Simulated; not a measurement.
# Molecular dynamics of ZrH₃O₃F₂ (part 1 of 3)

ZrH₃O₃F₂, multiplicity 2, computed with UKS PBE0/def2-SVP.

It belongs to a series of runs on one base structure; here: dynamics from the highest image of the converged band.

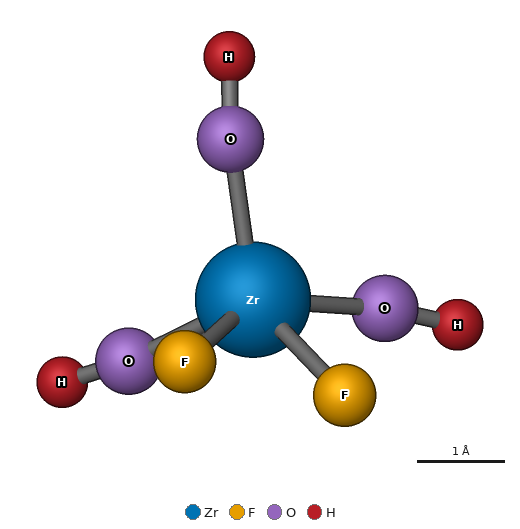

Fig. 1: The structure as given in the input (ball-and-stick view, seen at a tilt). Sticks mark near contacts. Bond lengths as drawn: F–Zr 2.11 to 2.15 Å, H–O 0.96 Å and O–Zr 1.91 to 1.92 Å.

## The input
```yaml
crystal:
  periodic: [false, false, false]
  atoms:
    - { symbol: Zr, position_ang: [-0.098284, -0.116879, 0.402682] }
    - { symbol: F, position_ang: [0.577775, 1.314061, 1.85241] }
    - { symbol: O, position_ang: [1.609066, -0.43203, -0.401929] }
    - { symbol: H, position_ang: [2.314574, -0.765547, -0.954429] }
    - { symbol: O, position_ang: [-1.103665, 1.171765, -0.589946] }
    - { symbol: H, position_ang: [-1.505575, 1.825444, -1.15905] }
    - { symbol: O, position_ang: [-1.080315, -1.755231, 0.208998] }
    - { symbol: H, position_ang: [-1.585576, -2.555362, 0.343176] }
    - { symbol: F, position_ang: [-0.220001, -0.334722, 2.495592] }
magnetization:
  spin_polarized: true
  initial_magnetization: 1
basis:
  gaussian: { orbitals: def2-SVP }
hamiltonian:
  xc: pbe0
md:
  timestep: 0.5
  n_steps: 200
  ensemble: nve
  temperature: 100.0
  initial_velocities: maxwell_boltzmann
  seed: 10032
```

Command:
```bash
dft run input.yaml --threads 4 --pin off --max-ram 5120MiB --backend cpu --events-out ev --progress --plain --runs-dir out
```

## What the program printed
```
Engine: dft, aarch64-unknown-linux-gnu
Functional definition: PBE0
  parameter a = 0.25
  parameter kappa = 0.804
  parameter beta = 0.06672455060314922
  exchange = (1 - a)*pbe_x(kappa = kappa, mu = beta*pi^2/3) + a*exact_x
  correlation = pbe_c(beta = beta)
1204 factors; integrals over basis functions are off by at most 4.5e-4 eV
mean field evaluation 1: about -12874.1000 eV, gradient 6.3e1 eV
mean field evaluation 2: about -12800.8656 eV, gradient 1.5e2 eV
mean field evaluation 4: about -12887.9130 eV, gradient 5.4e0 eV
mean field evaluation 8: about -12888.0256 eV, gradient 2.3e-1 eV
mean field evaluation 16: about -12888.0866 eV, gradient 1.2e-3 eV
mean field -12888.08658990 eV, -473.6284463201 hartree, gradient 7.3e-5 eV, S^2 0.756371; 0 other end points of the search recorded, 0 dependent functions left out
the calculation of the forces begins
reference -12888.08665797 eV, -473.6284488214 hartree; 29, 28 occupied and 87, 88 virtual orbitals, 1204 factors
md step     0: t =     0.00 fs  T =   100.0 K  F+E_penalty+E_count = -12888.08658990 eV  E_kin = 0.090482 eV  conserved = -12887.99610790 eV  (39 SCF iters)
these checks for a lower state are left out or cut short: starts, cluster_reference, orbital_swaps, neighbouring_geometries, increment
1204 factors; integrals over basis functions are off by at most 4.5e-4 eV
mean field -12888.08638267 eV, -473.6284387043 hartree, gradient 1.9e-5 eV, S^2 0.756381; 0 other end points of the search recorded, 0 dependent functions left out
the calculation of the forces begins
reference -12888.08645070 eV, -473.6284412046 hartree; 29, 28 occupied and 87, 88 virtual orbitals, 1204 factors
md step     1: t =     0.50 fs  T =    99.8 K  F+E_penalty+E_count = -12888.08638267 eV  E_kin = 0.090277 eV  conserved = -12887.99610592 eV  (37 SCF iters)
[... from here on the SCF iterations and repeated set-up lines of each step are left out, up to the last step ...]
md step     2: t =     1.00 fs  T =    99.1 K  F+E_penalty+E_count = -12888.08576668 eV  E_kin = 0.089665 eV  conserved = -12887.99610178 eV  (37 SCF iters)
md step     3: t =     1.50 fs  T =    98.0 K  F+E_penalty+E_count = -12888.08480684 eV  E_kin = 0.088710 eV  conserved = -12887.99609726 eV  (37 SCF iters)
md step     4: t =     2.00 fs  T =    96.7 K  F+E_penalty+E_count = -12888.08357489 eV  E_kin = 0.087481 eV  conserved = -12887.99609419 eV  (37 SCF iters)
md step     5: t =     2.50 fs  T =    95.1 K  F+E_penalty+E_count = -12888.08212041 eV  E_kin = 0.086027 eV  conserved = -12887.99609354 eV  (37 SCF iters)
md step     6: t =     3.00 fs  T =    93.2 K  F+E_penalty+E_count = -12888.08045628 eV  E_kin = 0.084362 eV  conserved = -12887.99609464 eV  (36 SCF iters)
md step     7: t =     3.50 fs  T =    91.1 K  F+E_penalty+E_count = -12888.07856711 eV  E_kin = 0.082471 eV  conserved = -12887.99609593 eV  (36 SCF iters)
md step     8: t =     4.00 fs  T =    88.8 K  F+E_penalty+E_count = -12888.07643450 eV  E_kin = 0.080339 eV  conserved = -12887.99609579 eV  (37 SCF iters)
md step     9: t =     4.50 fs  T =    86.2 K  F+E_penalty+E_count = -12888.07406466 eV  E_kin = 0.077972 eV  conserved = -12887.99609269 eV  (37 SCF iters)
md step    10: t =     5.00 fs  T =    83.4 K  F+E_penalty+E_count = -12888.07150549 eV  E_kin = 0.075418 eV  conserved = -12887.99608732 eV  (36 SCF iters)
md step    11: t =     5.50 fs  T =    80.4 K  F+E_penalty+E_count = -12888.06883914 eV  E_kin = 0.072758 eV  conserved = -12887.99608136 eV  (37 SCF iters)
md step    12: t =     6.00 fs  T =    77.5 K  F+E_penalty+E_count = -12888.06615662 eV  E_kin = 0.070080 eV  conserved = -12887.99607678 eV  (37 SCF iters)
md step    13: t =     6.50 fs  T =    74.5 K  F+E_penalty+E_count = -12888.06352724 eV  E_kin = 0.067452 eV  conserved = -12887.99607485 eV  (37 SCF iters)
md step    14: t =     7.00 fs  T =    71.7 K  F+E_penalty+E_count = -12888.06097966 eV  E_kin = 0.064904 eV  conserved = -12887.99607539 eV  (37 SCF iters)
md step    15: t =     7.50 fs  T =    69.0 K  F+E_penalty+E_count = -12888.05850536 eV  E_kin = 0.062429 eV  conserved = -12887.99607681 eV  (37 SCF iters)
md step    16: t =     8.00 fs  T =    66.3 K  F+E_penalty+E_count = -12888.05608250 eV  E_kin = 0.060005 eV  conserved = -12887.99607719 eV  (37 SCF iters)
md step    17: t =     8.50 fs  T =    63.7 K  F+E_penalty+E_count = -12888.05370601 eV  E_kin = 0.057631 eV  conserved = -12887.99607525 eV  (37 SCF iters)
md step    18: t =     9.00 fs  T =    61.2 K  F+E_penalty+E_count = -12888.05140728 eV  E_kin = 0.055336 eV  conserved = -12887.99607112 eV  (37 SCF iters)
md step    19: t =     9.50 fs  T =    58.8 K  F+E_penalty+E_count = -12888.04925205 eV  E_kin = 0.053186 eV  conserved = -12887.99606624 eV  (37 SCF iters)
md step    20: t =    10.00 fs  T =    56.6 K  F+E_penalty+E_count = -12888.04731805 eV  E_kin = 0.051255 eV  conserved = -12887.99606258 eV  (37 SCF iters)
md step    21: t =    10.50 fs  T =    54.8 K  F+E_penalty+E_count = -12888.04566439 eV  E_kin = 0.049603 eV  conserved = -12887.99606159 eV  (52 SCF iters)
md step    22: t =    11.00 fs  T =    53.3 K  F+E_penalty+E_count = -12888.04430911 eV  E_kin = 0.048246 eV  conserved = -12887.99606334 eV  (37 SCF iters)
md step    23: t =    11.50 fs  T =    52.1 K  F+E_penalty+E_count = -12888.04322716 eV  E_kin = 0.047161 eV  conserved = -12887.99606661 eV  (37 SCF iters)
md step    24: t =    12.00 fs  T =    51.2 K  F+E_penalty+E_count = -12888.04236929 eV  E_kin = 0.046300 eV  conserved = -12887.99606948 eV  (36 SCF iters)
md step    25: t =    12.50 fs  T =    50.4 K  F+E_penalty+E_count = -12888.04169173 eV  E_kin = 0.045621 eV  conserved = -12887.99607036 eV  (36 SCF iters)
md step    26: t =    13.00 fs  T =    49.9 K  F+E_penalty+E_count = -12888.04118051 eV  E_kin = 0.045112 eV  conserved = -12887.99606892 eV  (36 SCF iters)
md step    27: t =    13.50 fs  T =    49.5 K  F+E_penalty+E_count = -12888.04085676 eV  E_kin = 0.044791 eV  conserved = -12887.99606623 eV  (35 SCF iters)
md step    28: t =    14.00 fs  T =    49.4 K  F+E_penalty+E_count = -12888.04076013 eV  E_kin = 0.044696 eV  conserved = -12887.99606423 eV  (36 SCF iters)
md step    29: t =    14.50 fs  T =    49.6 K  F+E_penalty+E_count = -12888.04091926 eV  E_kin = 0.044855 eV  conserved = -12887.99606460 eV  (37 SCF iters)
md step    30: t =    15.00 fs  T =    50.0 K  F+E_penalty+E_count = -12888.04132615 eV  E_kin = 0.045258 eV  conserved = -12887.99606781 eV  (36 SCF iters)
md step    31: t =    15.50 fs  T =    50.7 K  F+E_penalty+E_count = -12888.04192924 eV  E_kin = 0.045856 eV  conserved = -12887.99607283 eV  (35 SCF iters)
md step    32: t =    16.00 fs  T =    51.5 K  F+E_penalty+E_count = -12888.04264940 eV  E_kin = 0.046572 eV  conserved = -12887.99607781 eV  (36 SCF iters)
md step    33: t =    16.50 fs  T =    52.3 K  F+E_penalty+E_count = -12888.04340964 eV  E_kin = 0.047329 eV  conserved = -12887.99608051 eV  (37 SCF iters)
md step    34: t =    17.00 fs  T =    53.1 K  F+E_penalty+E_count = -12888.04416420 eV  E_kin = 0.048083 eV  conserved = -12887.99608091 eV  (37 SCF iters)
md step    35: t =    17.50 fs  T =    54.0 K  F+E_penalty+E_count = -12888.04490673 eV  E_kin = 0.048827 eV  conserved = -12887.99607954 eV  (37 SCF iters)
md step    36: t =    18.00 fs  T =    54.8 K  F+E_penalty+E_count = -12888.04565864 eV  E_kin = 0.049580 eV  conserved = -12887.99607822 eV  (37 SCF iters)
md step    37: t =    18.50 fs  T =    55.7 K  F+E_penalty+E_count = -12888.04644097 eV  E_kin = 0.050362 eV  conserved = -12887.99607872 eV  (37 SCF iters)
md step    38: t =    19.00 fs  T =    56.5 K  F+E_penalty+E_count = -12888.04724686 eV  E_kin = 0.051165 eV  conserved = -12887.99608179 eV  (37 SCF iters)
md step    39: t =    19.50 fs  T =    57.4 K  F+E_penalty+E_count = -12888.04802957 eV  E_kin = 0.051943 eV  conserved = -12887.99608676 eV  (37 SCF iters)
md step    40: t =    20.00 fs  T =    58.2 K  F+E_penalty+E_count = -12888.04871282 eV  E_kin = 0.052621 eV  conserved = -12887.99609179 eV  (36 SCF iters)
md step    41: t =    20.50 fs  T =    58.7 K  F+E_penalty+E_count = -12888.04921801 eV  E_kin = 0.053123 eV  conserved = -12887.99609482 eV  (38 SCF iters)
md step    42: t =    21.00 fs  T =    59.0 K  F+E_penalty+E_count = -12888.04949459 eV  E_kin = 0.053399 eV  conserved = -12887.99609522 eV  (37 SCF iters)
md step    43: t =    21.50 fs  T =    59.1 K  F+E_penalty+E_count = -12888.04953499 eV  E_kin = 0.053442 eV  conserved = -12887.99609325 eV  (37 SCF iters)
md step    44: t =    22.00 fs  T =    58.9 K  F+E_penalty+E_count = -12888.04936881 eV  E_kin = 0.053278 eV  conserved = -12887.99609053 eV  (37 SCF iters)
md step    45: t =    22.50 fs  T =    58.5 K  F+E_penalty+E_count = -12888.04903733 eV  E_kin = 0.052948 eV  conserved = -12887.99608900 eV  (37 SCF iters)
md step    46: t =    23.00 fs  T =    58.0 K  F+E_penalty+E_count = -12888.04856344 eV  E_kin = 0.052474 eV  conserved = -12887.99608981 eV  (38 SCF iters)
md step    47: t =    23.50 fs  T =    57.3 K  F+E_penalty+E_count = -12888.04793416 eV  E_kin = 0.051842 eV  conserved = -12887.99609256 eV  (37 SCF iters)
md step    48: t =    24.00 fs  T =    56.4 K  F+E_penalty+E_count = -12888.04710620 eV  E_kin = 0.051010 eV  conserved = -12887.99609574 eV  (38 SCF iters)
md step    49: t =    24.50 fs  T =    55.2 K  F+E_penalty+E_count = -12888.04603083 eV  E_kin = 0.049934 eV  conserved = -12887.99609729 eV  (37 SCF iters)
md step    50: t =    25.00 fs  T =    53.7 K  F+E_penalty+E_count = -12888.04468503 eV  E_kin = 0.048589 eV  conserved = -12887.99609597 eV  (55 SCF iters)
md step    51: t =    25.50 fs  T =    51.9 K  F+E_penalty+E_count = -12888.04309047 eV  E_kin = 0.046998 eV  conserved = -12887.99609199 eV  (38 SCF iters)
md step    52: t =    26.00 fs  T =    50.0 K  F+E_penalty+E_count = -12888.04131021 eV  E_kin = 0.045223 eV  conserved = -12887.99608689 eV  (38 SCF iters)
md step    53: t =    26.50 fs  T =    47.9 K  F+E_penalty+E_count = -12888.03942502 eV  E_kin = 0.043342 eV  conserved = -12887.99608267 eV  (38 SCF iters)
md step    54: t =    27.00 fs  T =    45.8 K  F+E_penalty+E_count = -12888.03750232 eV  E_kin = 0.041422 eV  conserved = -12887.99608073 eV  (38 SCF iters)
md step    55: t =    27.50 fs  T =    43.6 K  F+E_penalty+E_count = -12888.03557449 eV  E_kin = 0.039493 eV  conserved = -12887.99608111 eV  (37 SCF iters)
md step    56: t =    28.00 fs  T =    41.5 K  F+E_penalty+E_count = -12888.03363815 eV  E_kin = 0.037556 eV  conserved = -12887.99608250 eV  (38 SCF iters)
md step    57: t =    28.50 fs  T =    39.3 K  F+E_penalty+E_count = -12888.03167443 eV  E_kin = 0.035591 eV  conserved = -12887.99608294 eV  (38 SCF iters)
md step    58: t =    29.00 fs  T =    37.1 K  F+E_penalty+E_count = -12888.02967892 eV  E_kin = 0.033598 eV  conserved = -12887.99608096 eV  (38 SCF iters)
md step    59: t =    29.50 fs  T =    34.9 K  F+E_penalty+E_count = -12888.02768446 eV  E_kin = 0.031608 eV  conserved = -12887.99607639 eV  (37 SCF iters)
md step    60: t =    30.00 fs  T =    32.8 K  F+E_penalty+E_count = -12888.02576358 eV  E_kin = 0.029693 eV  conserved = -12887.99607052 eV  (38 SCF iters)
md step    61: t =    30.50 fs  T =    30.9 K  F+E_penalty+E_count = -12888.02400835 eV  E_kin = 0.027943 eV  conserved = -12887.99606544 eV  (37 SCF iters)
md step    62: t =    31.00 fs  T =    29.2 K  F+E_penalty+E_count = -12888.02249845 eV  E_kin = 0.026436 eV  conserved = -12887.99606286 eV  (38 SCF iters)
md step    63: t =    31.50 fs  T =    27.9 K  F+E_penalty+E_count = -12888.02127470 eV  E_kin = 0.025212 eV  conserved = -12887.99606318 eV  (38 SCF iters)
md step    64: t =    32.00 fs  T =    26.8 K  F+E_penalty+E_count = -12888.02033307 eV  E_kin = 0.024268 eV  conserved = -12887.99606525 eV  (38 SCF iters)
md step    65: t =    32.50 fs  T =    26.1 K  F+E_penalty+E_count = -12888.01964198 eV  E_kin = 0.023575 eV  conserved = -12887.99606713 eV  (38 SCF iters)
md step    66: t =    33.00 fs  T =    25.5 K  F+E_penalty+E_count = -12888.01917266 eV  E_kin = 0.023106 eV  conserved = -12887.99606713 eV  (38 SCF iters)
md step    67: t =    33.50 fs  T =    25.3 K  F+E_penalty+E_count = -12888.01892504 eV  E_kin = 0.022860 eV  conserved = -12887.99606482 eV  (38 SCF iters)
md step    68: t =    34.00 fs  T =    25.3 K  F+E_penalty+E_count = -12888.01893451 eV  E_kin = 0.022873 eV  conserved = -12887.99606126 eV  (37 SCF iters)
md step    69: t =    34.50 fs  T =    25.6 K  F+E_penalty+E_count = -12888.01925581 eV  E_kin = 0.023197 eV  conserved = -12887.99605837 eV  (38 SCF iters)
md step    70: t =    35.00 fs  T =    26.4 K  F+E_penalty+E_count = -12888.01993332 eV  E_kin = 0.023875 eV  conserved = -12887.99605790 eV  (38 SCF iters)
md step    71: t =    35.50 fs  T =    27.5 K  F+E_penalty+E_count = -12888.02097413 eV  E_kin = 0.024914 eV  conserved = -12887.99606047 eV  (38 SCF iters)
md step    72: t =    36.00 fs  T =    29.0 K  F+E_penalty+E_count = -12888.02233895 eV  E_kin = 0.026273 eV  conserved = -12887.99606554 eV  (38 SCF iters)
md step    73: t =    36.50 fs  T =    30.8 K  F+E_penalty+E_count = -12888.02395428 eV  E_kin = 0.027884 eV  conserved = -12887.99607054 eV  (37 SCF iters)
md step    74: t =    37.00 fs  T =    32.8 K  F+E_penalty+E_count = -12888.02574356 eV  E_kin = 0.029670 eV  conserved = -12887.99607391 eV  (38 SCF iters)
md step    75: t =    37.50 fs  T =    34.9 K  F+E_penalty+E_count = -12888.02765497 eV  E_kin = 0.031580 eV  conserved = -12887.99607478 eV  (38 SCF iters)
md step    76: t =    38.00 fs  T =    37.1 K  F+E_penalty+E_count = -12888.02967490 eV  E_kin = 0.033601 eV  conserved = -12887.99607386 eV  (37 SCF iters)
md step    77: t =    38.50 fs  T =    39.5 K  F+E_penalty+E_count = -12888.03181779 eV  E_kin = 0.035745 eV  conserved = -12887.99607283 eV  (38 SCF iters)
md step    78: t =    39.00 fs  T =    42.0 K  F+E_penalty+E_count = -12888.03409868 eV  E_kin = 0.038025 eV  conserved = -12887.99607364 eV  (38 SCF iters)
md step    79: t =    39.50 fs  T =    44.7 K  F+E_penalty+E_count = -12888.03650375 eV  E_kin = 0.040427 eV  conserved = -12887.99607720 eV  (37 SCF iters)
md step    80: t =    40.00 fs  T =    47.4 K  F+E_penalty+E_count = -12888.03897626 eV  E_kin = 0.042893 eV  conserved = -12887.99608289 eV  (53 SCF iters)
md step    81: t =    40.50 fs  T =    50.1 K  F+E_penalty+E_count = -12888.04142632 eV  E_kin = 0.045337 eV  conserved = -12887.99608888 eV  (38 SCF iters)
md step    82: t =    41.00 fs  T =    52.7 K  F+E_penalty+E_count = -12888.04375915 eV  E_kin = 0.047666 eV  conserved = -12887.99609313 eV  (38 SCF iters)
md step    83: t =    41.50 fs  T =    55.1 K  F+E_penalty+E_count = -12888.04590641 eV  E_kin = 0.049812 eV  conserved = -12887.99609455 eV  (37 SCF iters)
md step    84: t =    42.00 fs  T =    57.2 K  F+E_penalty+E_count = -12888.04784317 eV  E_kin = 0.051750 eV  conserved = -12887.99609355 eV  (38 SCF iters)
md step    85: t =    42.50 fs  T =    59.1 K  F+E_penalty+E_count = -12888.04958205 eV  E_kin = 0.053490 eV  conserved = -12887.99609168 eV  (37 SCF iters)
md step    86: t =    43.00 fs  T =    60.8 K  F+E_penalty+E_count = -12888.05114869 eV  E_kin = 0.055058 eV  conserved = -12887.99609100 eV  (38 SCF iters)
md step    87: t =    43.50 fs  T =    62.4 K  F+E_penalty+E_count = -12888.05255192 eV  E_kin = 0.056459 eV  conserved = -12887.99609258 eV  (36 SCF iters)
md step    88: t =    44.00 fs  T =    63.7 K  F+E_penalty+E_count = -12888.05376628 eV  E_kin = 0.057670 eV  conserved = -12887.99609618 eV  (37 SCF iters)
md step    89: t =    44.50 fs  T =    64.8 K  F+E_penalty+E_count = -12888.05473579 eV  E_kin = 0.058635 eV  conserved = -12887.99610036 eV  (37 SCF iters)
```

The PBE0/def2-SVP dynamics run behind this (9 atoms in its input) took 12 min on 4 threads of Arm Neoverse V1, with a peak memory of 0.4 GiB. The host was shared, so the time is rough. The program was a development build.
